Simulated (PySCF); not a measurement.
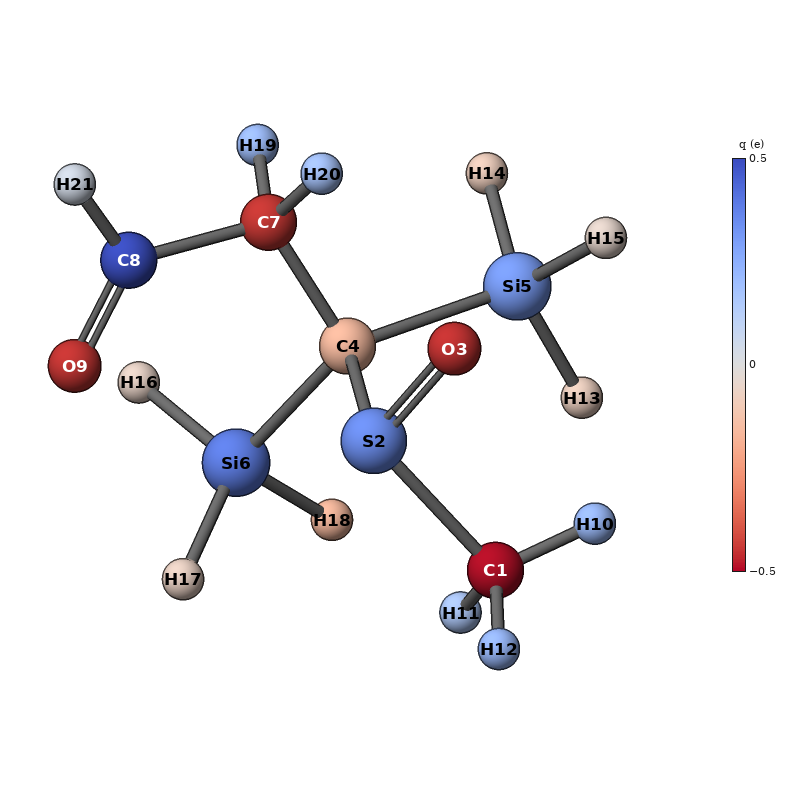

Atoms are coloured by their ESP-fitted charges. The computed structure is the end point of a GFN2-xTB optimisation. No frequency run is at hand to confirm it as a minimum. Level of theory: PBE0/pcSseg-1, gas phase (PySCF 2.14.0).

Give the ESP-fitted charges atom by atom.

```
atom  value (e)
  C1      −0.49
  S2       0.33
  O3      −0.45
  C4      −0.15
 Si5       0.30
 Si6       0.37
  C7      −0.44
  C8       0.49
  O9      −0.44
 H10       0.20
 H11       0.15
 H12       0.21
 H13      −0.07
 H14      −0.08
 H15      −0.04
 H16      −0.05
 H17      −0.06
 H18      −0.16
 H19       0.19
 H20       0.17
 H21       0.04
```

The geometry is semi-empirical. Around Si such bond lengths and angles can be off by a tenth of an ångström or more and by several degrees, and values that hang on the shape move with them.

Time and hardware: the PBE0/pcSseg-1 NMR shielding run behind this (21 atoms in its input) took 1.8 min of wall time on one thread of Arm Neoverse N1, with a peak memory of 1.1 GiB. The host was shared, so the time is rough.
